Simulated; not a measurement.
# Pt(111) / 4.0 Å vacuum / Tc(0001): current against voltage

Wanted: I(V), the biased transmission and the potential profile of Pt(111) / 4.0 Å vacuum / Tc(0001).

Calculated with an electronic-structure code; plane-wave DFT, PBEsol, PAW files; density and current solved under bias between two reservoirs (Landauer), atoms on ideal sites; PAW set dft+soft_1.

### 1. Starting point

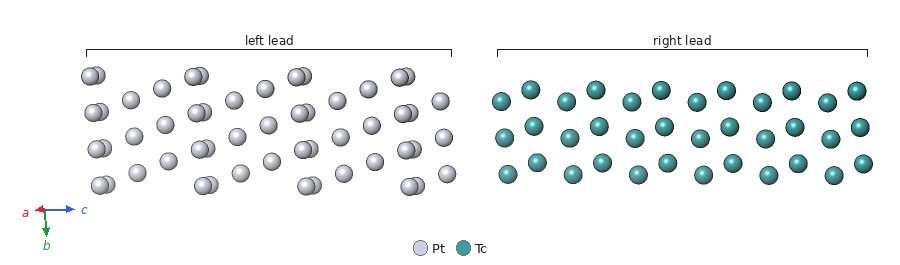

The cell as given, from the side, with the c axis across the page (platinum light grey, technetium teal). 1×3×1 cells are drawn. Some periodic images of atoms are drawn too.

The cell holds 23 atoms: 11 Pt and 12 Tc. Cell: a = 2.773 Å, b = 2.773 Å, c = 64.257 Å, α = 90.0°, β = 90.0°, γ = 120.0°. It derives from Pt and Tc. Regions: left lead, 11 atoms (11 Pt); right lead, 12 atoms (12 Tc). Vacuum lies along c.

### 2. Current against voltage

The density is solved on a 8×8 mesh with one point along the slab's normal, since vacuum closes the cell; the transmission takes a finer 18×18 mesh, because tunnelling weighs small parts of the zone. The current is taken at 300 K, and the energy step of 0.036 eV resolves that Fermi function; the density is filled with the wider smearing of 0.1 eV, which the coarser mesh needs. The outer part of each lead acts as a reservoir. Both signs of the bias are run because the two electrodes differ.

Input file input.yaml:

```yaml
crystal:
  lattice:
    - [2.7731313745, 0.0, 0.0]
    - [-1.3865656872, 2.4016022183, 0.0]
    - [0.0, 0.0, 64.2569900666]
  atoms:
    - { symbol: Pt, position: [0.0, 0.0, 0.1089375645] }
    - { symbol: Pt, position: [0.3333333333, 0.6666666667, 0.1441750116] }
    - { symbol: Pt, position: [0.6666666667, 0.3333333333, 0.1794124586] }
    - { symbol: Pt, position: [0.0, 0.0, 0.2146499057] }
    - { symbol: Pt, position: [0.3333333333, 0.6666666667, 0.2498873527] }
    - { symbol: Pt, position: [0.6666666667, 0.3333333333, 0.2851247998] }
    - { symbol: Pt, position: [0.0, 0.0, 0.3203622469] }
    - { symbol: Pt, position: [0.3333333333, 0.6666666667, 0.3555996939] }
    - { symbol: Pt, position: [0.6666666667, 0.3333333333, 0.390837141] }
    - { symbol: Pt, position: [0.0, 0.0, 0.426074588] }
    - { symbol: Pt, position: [0.3333333333, 0.6666666667, 0.4613120351] }
    - { symbol: Tc, position: [0.3333333333, 0.6666666667, 0.523562072] }
    - { symbol: Tc, position: [0.6666666667, 0.3333333333, 0.5569711959] }
    - { symbol: Tc, position: [0.3333333333, 0.6666666667, 0.5903803199] }
    - { symbol: Tc, position: [0.6666666667, 0.3333333333, 0.6237894438] }
    - { symbol: Tc, position: [0.3333333333, 0.6666666667, 0.6571985678] }
    - { symbol: Tc, position: [0.6666666667, 0.3333333333, 0.6906076917] }
    - { symbol: Tc, position: [0.3333333333, 0.6666666667, 0.7240168157] }
    - { symbol: Tc, position: [0.6666666667, 0.3333333333, 0.7574259397] }
    - { symbol: Tc, position: [0.3333333333, 0.6666666667, 0.7908350636] }
    - { symbol: Tc, position: [0.6666666667, 0.3333333333, 0.8242441876] }
    - { symbol: Tc, position: [0.3333333333, 0.6666666667, 0.8576533115] }
    - { symbol: Tc, position: [0.6666666667, 0.3333333333, 0.8910624355] }
kpoints:
  mp_grid: { grid: [8, 8, 1] }
hamiltonian:
  xc: pbesol
  pseudopotentials: { kind: paw, paw: { Pt: "soft_1/Pt.paw" }, xc_functional: pbe }
scf:
  occupations: { method: fermi_dirac, width: 0.1 }
  max_iter: 80
output:
  current_voltage:
    leads: [[4, 5], [16, 18]]
    bias: [0.5, -0.5, 1.0, -1.0]
    kmesh: [18, 18]
    de: 0.036
    electrode_ends: [10, 11]
  write_potential: true
  write_density: true
  volumetric_format: npy
  elf: true
```

Run with:

```bash
dft run input.yaml --threads 4 --pin off --max-ram 15360MiB --backend cpu --events-out ev --progress --plain --runs-dir out
```

Numbers of over 12 decimals in the logs are rounded to 6 here.

The program printed:

```text
Engine: dft, aarch64-unknown-linux-gnu
Pseudopotentials: kind: paw
Pseudopotential: Pt, paw, valence charge 18, recommended cutoff 420 eV (normal), soft_1/Pt.paw
Pseudopotential: Tc, paw, valence charge 15, recommended cutoff 500 eV (normal), Tc.paw
Functional definition: PBEsol
  exchange = pbesol_x
  correlation = pbesol_c
Crystal: 23 atoms, lattice volume = 427.949 Å³
Basis set: ecut = 500 eV, 10723 PW (Γ)
Bands: 227, of which v1, the nominal top of the filled ones, is band 189 counted from 1 (188 counted from 0)
Symmetry: 6 space group operations
Space group: P3m1 (ITA 156), of the structure as read, at distance tolerance 7.5e-5 Å
k-points: 10 of 64 (time reversal used)
Non-local potential: Pt, projectors of the file, l = 0: 3, l = 1: 2, l = 2: 2, l = 3: 1
Non-local potential: Tc, projectors of the file, l = 0: 3, l = 1: 3, l = 2: 2, l = 3: 2
PAW form: soft (Blöchl's): semilocal exchange-correlation on the pseudo side does not see the compensation charge
PAW frozen core: Pt, regenerated for the run's functional, and the local potential with it (the file was generated under x = pbe(κ = 0.804, μ = 0.219515), c = pbe(β = 0.066725))
PAW frozen core: Tc, regenerated for the run's functional, and the local potential with it (the file was generated under x = pbe(κ = 0.804, μ = 0.219515), c = pbe(β = 0.066725))
PAW one-centre angular grid: Pt, 590 points (default); XC on 64 Gauss nodes
PAW one-centre angular grid: Tc, 590 points (default); XC on 64 Gauss nodes
Initial density: superposition of atomic densities (neutral atoms: chi_scale 0, normalization atom)
Initial wavefunctions: pseudopotential atomic-orbital guess
Functional: x = pbesol(κ = 0.804, μ = 0.123457), c = pbesol(β = 0.046)
SCF iter   1: F=—  HF=-200366.676817 eV  |F-HF|=—  |Δ(HF+E_count)|=         —  Δρ=2.65e-1  dr2=8.85e4  ethr=3.10e-3  ⟨swp⟩=6.8  Hψ=8548  notcnv=0  defer=16
preconditioner: auto → LDOS  [metal: Δε(μ)=0.019 eV  Ē_g=5.663 eV  σ=0.100 eV  W_gap=0.05  n_scr=120 (ndim 8)  ℏωp=25.0 eV  f_vac=0.178  D(μ)=35.83/eV (n_scr^D=432)  β→1.0]
SCF iter   2: F=—  HF=-200298.895628 eV  |F-HF|=—  |Δ(HF+E_count)|=    6.78e1  Δρ=8.88e-2  dr2=2.77e3  ethr=3.10e-3  ⟨swp⟩=3.0  Hψ=6108  notcnv=0  defer=29
SCF iter   3: F=—  HF=-200292.478499 eV  |F-HF|=—  |Δ(HF+E_count)|=    6.42e0  Δρ=5.29e-2  dr2=2.63e1  ethr=3.10e-3  ⟨swp⟩=3.1  Hψ=6041  notcnv=0  defer=45
SCF iter   4: F=—  HF=-200288.249823 eV  |F-HF|=—  |Δ(HF+E_count)|=    4.23e0  Δρ=1.16e-2  dr2=1.78e1  ethr=3.10e-3  ⟨swp⟩=2.4  Hψ=4590  notcnv=0  defer=57
SCF iter   5: F=—  HF=-200288.160793 eV  |F-HF|=—  |Δ(HF+E_count)|=   8.90e-2  Δρ=6.68e-3  dr2=1.05e0  ethr=3.10e-3  ⟨swp⟩=2.0  Hψ=3226  notcnv=0  defer=58
SCF iter   6: F=—  HF=-200288.072273 eV  |F-HF|=—  |Δ(HF+E_count)|=   8.85e-2  Δρ=3.90e-3  dr2=1.38e0  ethr=2.78e-4  ⟨swp⟩=2.4  Hψ=3481  notcnv=0  defer=58
SCF iter   7: F=—  HF=-200288.059712 eV  |F-HF|=—  |Δ(HF+E_count)|=   1.26e-2  Δρ=1.71e-3  dr2=1.81e-1  ethr=2.78e-4  ⟨swp⟩=1.2  Hψ=2312  notcnv=0  defer=58
SCF iter   8: F=—  HF=-200288.056630 eV  |F-HF|=—  |Δ(HF+E_count)|=   3.08e-3  Δρ=6.49e-4  dr2=1.46e-2  ethr=4.80e-5  ⟨swp⟩=1.9  Hψ=2738  notcnv=0  defer=52
SCF iter   9: F=—  HF=-200288.056385 eV  |F-HF|=—  |Δ(HF+E_count)|=   2.45e-4  Δρ=1.68e-4  dr2=7.92e-4  ethr=3.85e-6  ⟨swp⟩=2.0  Hψ=3123  notcnv=0  defer=52
SCF iter  10: F=—  HF=-200288.056374 eV  |F-HF|=—  |Δ(HF+E_count)|=   1.17e-5  Δρ=7.35e-5  dr2=1.34e-4  ethr=2.10e-7  ⟨swp⟩=1.8  Hψ=3030  notcnv=0  defer=52
SCF iter  11: F=—  HF=-200288.056348 eV  |F-HF|=—  |Δ(HF+E_count)|=   2.55e-5  Δρ=4.04e-5  dr2=2.97e-5  ethr=3.54e-8  ⟨swp⟩=2.2  Hψ=3256  notcnv=0  defer=52
SCF iter  12: F=—  HF=-200288.057033 eV  |F-HF|=—  |Δ(HF+E_count)|=   6.85e-4  Δρ=1.63e-5  dr2=6.48e-6  ethr=7.85e-9  ⟨swp⟩=2.0  Hψ=3132  notcnv=0  defer=52
SCF iter  13: F=—  HF=-200288.057032 eV  |F-HF|=—  |Δ(HF+E_count)|=   1.99e-7  Δρ=6.60e-6  dr2=1.09e-6  ethr=1.71e-9  ⟨swp⟩=2.0  Hψ=3037  notcnv=0  defer=52
SCF iter  14: F=—  HF=-200288.057032 eV  |F-HF|=—  |Δ(HF+E_count)|=   5.45e-8  Δρ=2.91e-6  dr2=3.45e-7  ethr=2.89e-10  ⟨swp⟩=2.2  Hψ=3214  notcnv=0  defer=52
SCF iter  15: F=-200288.057032 eV  HF=-200288.057032 eV  |F-HF|=5.10e-8  |Δ(HF+E_count)|=   1.92e-8  Δρ=1.38e-6  dr2=5.73e-8  ethr=2.65e-11  ⟨swp⟩=9.4  Hψ=7226  notcnv=0
SCF 1 converged in 15 iterations: F = -200288.057032 eV  dr2 = 5.73e-8
[...]
bias +0 V, iteration  1: dr2 2.97e-1 eV, mean Fermi level 16.8201 eV
bias +0 V, iteration  2: dr2 6.25e-2 eV, mean Fermi level 16.8191 eV
bias +0 V, iteration  3: dr2 4.11e-3 eV, mean Fermi level 16.8211 eV
bias +0 V, iteration  4: dr2 1.13e-3 eV, mean Fermi level 16.8215 eV
bias +0 V, iteration  5: dr2 2.55e-4 eV, mean Fermi level 16.8217 eV
bias +0 V, iteration  6: dr2 2.88e-5 eV, mean Fermi level 16.8217 eV
bias +0 V, iteration  7: dr2 7.77e-7 eV, mean Fermi level 16.8217 eV
bias +0 V, iteration  8: dr2 5.00e-7 eV, mean Fermi level 16.8217 eV
bias +0 V, iteration  9: dr2 3.96e-8 eV, mean Fermi level 16.8217 eV
bias +0.5 V, iteration  1: dr2 1.34e3 eV, mean Fermi level 16.7803 eV
bias +0.5 V, iteration  2: dr2 9.21e1 eV, mean Fermi level 16.7985 eV
bias +0.5 V, iteration  3: dr2 2.67e0 eV, mean Fermi level 16.8139 eV
bias +0.5 V, iteration  4: dr2 1.11e-2 eV, mean Fermi level 16.8159 eV
bias +0.5 V, iteration  5: dr2 7.26e-4 eV, mean Fermi level 16.8151 eV
[...]
bias -1 V, iteration  9: dr2 5.35e-6 eV, mean Fermi level 16.8281 eV
bias -1 V, iteration 10: dr2 1.40e-6 eV, mean Fermi level 16.8281 eV
bias -1 V, iteration 11: dr2 5.09e-7 eV, mean Fermi level 16.8281 eV
bias -1 V, iteration 12: dr2 1.08e-7 eV, mean Fermi level 16.8281 eV
bias -1 V, iteration 13: dr2 6.97e-8 eV, mean Fermi level 16.8281 eV
transmission: 160 of 1591 steps passed
transmission: 319 of 1591 steps passed
[...]
transmission: 1591 of 1591 steps passed
WARN: The output density's exchange-correlation potential varies sharply where the density is thin. Do not read a vacuum level from v_tot or v_xc, or from such a field of the output density. On a cell that repeats whose density bears no net charge and no dipole along the vacuum's axis use v_es (v_loc + v_h of the components); under efield.dipole_correction with no amplitude use v_es + v_field, which holds any externa [...]
SCF converged after 15 iterations
Free energy (F): -200288.057032 eV
Harris-Foulkes:  -200288.057032 eV  (|F-HF|=5.10e-8)
Internal energy: -200286.982563 eV  (E = F + TS)
E sigma→0 (E₀):  -200287.519798 eV
Entropy (-TS):   -1.074469 eV (-46.716 meV/atom)
Fermi energy:    16.815059 eV
--- Per-component energies (eV) ---
  E_band       = -4267.192889
  E_kinetic    = 14030.596093
  E_local      = -669382.844474  (includes V_loc(G=0)·N_el)
  E_nonlocal   = 5740.777030
  E_hartree    = 328412.008110
  E_xc         = -5387.778987
  E_vxc        = -6497.702704  (∫ρ·V_xc dr)
  E_paw        = -141439.020179  (= ΣΔE_a)
  E_vpaw       = -4982.184566  (= ΣTr[D̂ρ^β])
  E_aug_tail   = 0.007718  (compensation charges beyond the density's cutoff)
  E_ewald      = 267733.392648
  E_core_change = 5.879478  (= ΣΔE_core)
  E_smearing   = -1.074469  (= −TS)
  E_closure    = -0.000000  (closes the sum)
  Σ components = -200288.057032   (vs F -200288.057032, Δ=0.00e0)
--- Band table (eV; the first three rows and the last of 10) ---
  k-point 0: bands = [... 185 lower, 15.6957, 15.8018, 15.8488, 15.8488, 15.9046, 15.9046, 15.9713, 15.9713, ... 34 higher]
  k-point 1: bands = [... 185 lower, 15.7546, 15.9074, 15.9401, 15.9416, 16.0465, 16.0737, 16.1187, 16.1875, ... 34 higher]
  k-point 2: bands = [... 185 lower, 16.0311, 16.1795, 16.2115, 16.3119, 16.3773, 16.4268, 16.4457, 16.4732, ... 34 higher]
  k-point 9: bands = [... 185 lower, 16.7644, 16.8119, 16.8493, 16.8652, 17.0026, 17.3674, 17.9142, 18.4650, ... 34 higher]
--- Current–voltage curve ---
  leads      : [4, 5] from 7.00 to 29.64 and [16, 18] from 33.64 to 57.26 Å, reservoirs outside 21.41 and 42.23
  electrodes : end at 29.64 and 33.64 Å
  density    : 249 bands, filled at a thermal energy of 1.000e-1 eV; current at 300 K
  bias (V)   current (A)   every other point   every other energy   edges, levels   drop (V)   electrons moved   misfit (meV)   iterations
        +0      0.0000e0            0.0000e0             0.0000e0        0.0000e0     +0.000            0.00e0           39.8   9
      +0.5     8.6919e-6           7.3034e-6            8.7069e-6       1.8823e-7     +0.444           4.02e-3           60.1   10
      -0.5    -6.0668e-6          -4.8346e-6           -6.0800e-6       3.6955e-8     -0.462          -6.09e-3           54.0   10
        +1     1.7668e-5           1.6979e-5            1.7704e-5       3.7731e-8     +0.865           6.27e-3           84.9   10
        -1    -1.2139e-5          -1.0257e-5           -1.2125e-5       2.4548e-5     -0.923          -1.40e-2           78.9   13
  At 0 V the conductance is 1.5147e-5 S, 2.2743e14 S/m².
```

Run time: 24 min. Hardware: 4 threads of Arm Neoverse V1, shared host; peak memory 3.7 GiB.

The column dr2 measures how far the density is from self-consistency, as an energy; F and HF (Harris–Foulkes) agree once it is small.

This step gave:

```
free energy                               : -200288.0570 eV
energy at zero smearing                   : -200287.5198 eV
Fermi energy                              : 16.82 eV
conductance at 0 V                        : 2.27e14 S/m²
conductance at 0 V per cell               : 0.1955 G₀
current at 0.5 V                          : 8.69e-6 A
voltage drop at 0.5 V                     : 0.4439 V
current at -0.5 V                         : -6.07e-6 A
voltage drop at -0.5 V                    : -0.4617 V
current at 1 V                            : 1.77e-5 A
voltage drop at 1 V                       : 0.8653 V
current at -1 V                           : -1.21e-5 A
voltage drop at -1 V                      : -0.9228 V
cell area                                 : 6.660 Å²
I/V at the lowest positive bias, per cell : 0.2244 G₀
```

Cell area 6.660 Å². Current through one cell, I against bias:

```
bias (V)  current through one cell, I (μA)
  -1.000                             -12.1
  -0.500                             -6.07
   0.000                                 0
   0.500                              8.69
   1.000                              17.7
```

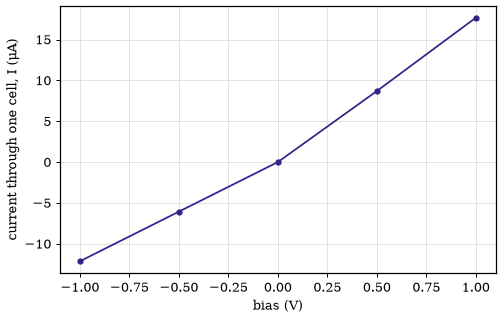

Current through one cell, I against bias.

Curves for up to five of the biases; the window between the two Fermi levels is ±V/2. The transmission per spin, zone mean by energy, zero at the mean Fermi level; read off at these points:

```
energy (eV)    0 V  0.5 V  -0.5 V    1 V   -1 V
      -0.72      -      -       -  0.168  0.238
      -0.60      -      -       -  0.153  0.199
      -0.40      -  0.164   0.215  0.194  0.203
      -0.36      -  0.166   0.217  0.189  0.195
      -0.20  0.179  0.235   0.192  0.185  0.172
       0.00  0.203  0.213   0.151  0.261  0.163
       0.07  0.219  0.219   0.146  0.280  0.127
       0.14  0.191  0.227   0.102  0.294  0.137
       0.20  0.185  0.237   0.156  0.253  0.141
       0.29      -  0.285   0.171  0.242  0.108
       0.40      -  0.230   0.171  0.259  0.128
       0.60      -      -       -  0.236  0.169
```

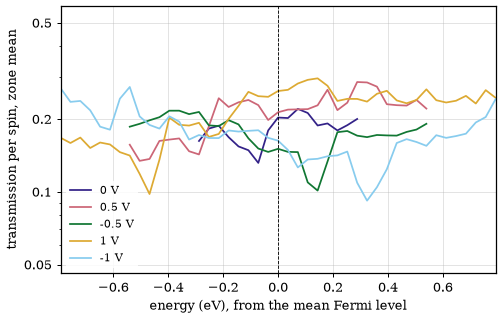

Transmission per spin, zone mean, plotted against energy.

The open channels of the leads at 0 V, zone mean by energy, zero at the Fermi level:

```
energy (eV)  channels left  channels right
     -0.288           1.86            1.41
     -0.252           1.97            1.43
     -0.216           2.06            1.39
     -0.180           2.06            1.46
     -0.144           2.08            1.51
     -0.108           1.93            1.46
     -0.072           1.93            1.46
     -0.036           1.91            1.48
      0.000           1.91            1.47
      0.036           1.80            1.40
      0.072           1.76            1.44
      0.108           1.64            1.43
      0.144           1.44            1.51
      0.180           1.29            1.43
      0.216           1.23            1.32
      0.252           1.21            1.36
      0.288           1.05            1.32
```

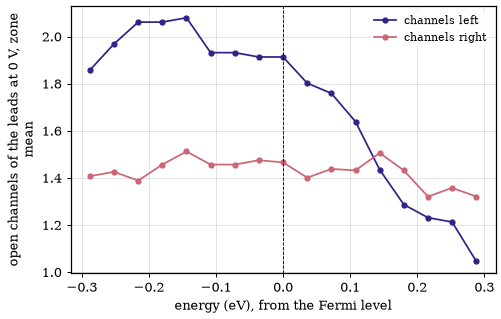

Open channels of the leads at 0 V, zone mean, plotted against energy.

The Hartree potential energy less that at 0 V, planar mean by z:

```
z (Å)  0.5 V (eV)  -0.5 V (eV)  1 V (eV)  -1 V (eV)
    5       0.215       -0.221     0.431     -0.443
   10       0.242       -0.244     0.482     -0.490
   15       0.234       -0.239     0.464     -0.478
   20       0.227       -0.237     0.443     -0.473
   25       0.236       -0.242     0.463     -0.482
   30       0.223       -0.233     0.429     -0.461
   35      -0.165        0.187    -0.311      0.370
   40      -0.220        0.218    -0.417      0.435
   45      -0.232        0.235    -0.457      0.469
   50      -0.254        0.250    -0.508      0.499
   55      -0.258        0.254    -0.517      0.507
   60      -0.216        0.213    -0.433      0.423
```

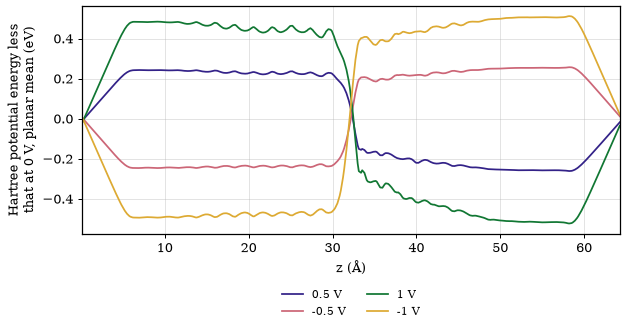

Hartree potential energy less that at 0 V, planar mean, plotted against z.

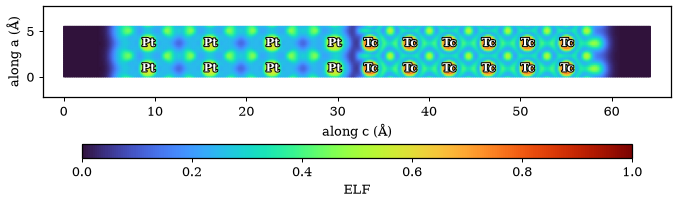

ELF in the ca plane at fractional y = 0.667, with atoms of Pt and Tc within 0.2 Å of it. It is the smooth field of the valence electrons, not physical close to the nuclei.

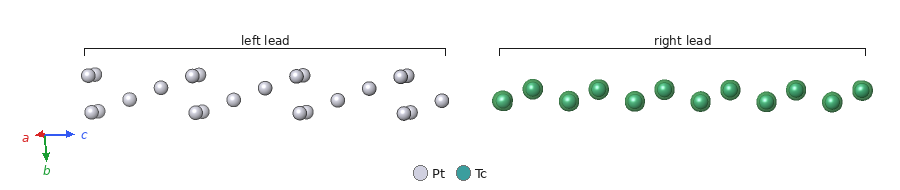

Surface of ELF = 0.69.

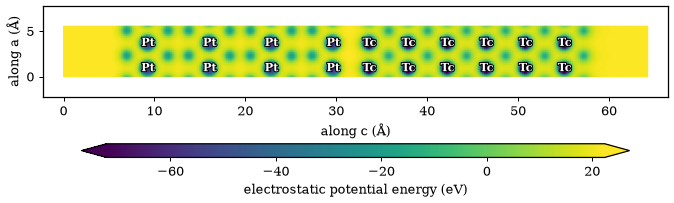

Electrostatic potential energy in the ca plane at fractional y = 0.667, with atoms of Pt and Tc within 0.2 Å of it. With pseudopotentials it is smooth inside the atoms' cores, unlike the true potential.

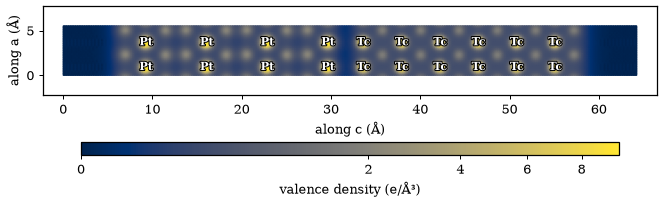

Valence density in the ca plane at fractional y = 0.667, with atoms of Pt and Tc within 0.2 Å of it. It is the smooth field of the valence electrons, not physical close to the nuclei. The colour scale is stretched toward low values.

The biased cycles converged, and the potential of a lead differs from one period to the next by at most 85 meV, more than the few hundredths of an eV wanted.

By hand: at 1 V the transmission averages 0.228 per spin between −V/2 and V/2, so I ≈ G0 T V = 7.748×10⁻⁵ S × 0.228 × 1 V = 1.8e-5 A, against 1.8e-5 A from the program's sum.

### 3. Differences of the sweep

This step: plane-wave DFT, PBEsol, PAW files; density and current solved under bias between two reservoirs (Landauer), differences of the sweep; PAW set dft+soft_1.

The dI/dV by differences by bias:

```
bias (V)  dI/dV by differences (G0 a cell)
  -0.750                             0.157
  -0.250                             0.157
   0.250                             0.224
   0.750                             0.232
```

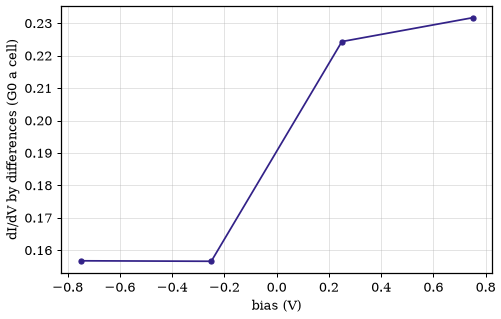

dI/dV by differences against bias.

Rectification, by row:

```
|V| (V)  I(+V) / |I(-V)|
    0.5            1.433
      1            1.455
```

### 4. Results

- conductance at 0 V: 2.3e14 S/m²
- current density at -1 V: -1.82e14 A/m²
- current density at -0.5 V: -9.11e13 A/m²
- current density at 0.5 V: 1.31e14 A/m²
- current density at 1 V: 2.65e14 A/m²
- voltage drop at 1 V: 0.865 V

**Reading.** The junction passes 2.7e14 A/m² at 1 V and has a conductance of 2.3e14 S/m² at 0 V. With 0.20 G0 per surface cell the junction lies between tunnelling and contact. 86.5 % of the bias falls between the cuts in the two leads at 1 V, the rest at the reservoirs. From 0.5 to 1 V in size, I/V changes by a factor of 1.0 on the positive branch (near linear) and 1.0 on the negative one (near linear). At ±1 V the current is 1.5 times larger when the lower lead has the higher Fermi level, and the half mesh gives the same sense (1.7). The leads' potential fails to repeat by up to 85 meV, more than the few hundredths of an eV wanted. The program's estimate of what unresolved edges and levels may hide is 2.0 times the current at worst; it passes a fifth at -1 V, so those currents, and ratios taken from them, are uncertain by as much. On every other k-point the current differs by up to 20 % (at -0.5 V), so the mesh isn't converged. Spin-orbit coupling is left out, which matters for Pt. Tc(0001) is stretched by 1.2 % in plane to fit Pt(111), at its own atomic volume.

[Logs are printed without paths, hosts, clocks, repeated set-up lines and the standing remarks that a program may print on its own settings, such as how far it seeks lower states.]

[Hosts, paths, dates, database ids (printed as entryN), source tags and the programs' standing remarks are cut or masked in the printed files.]
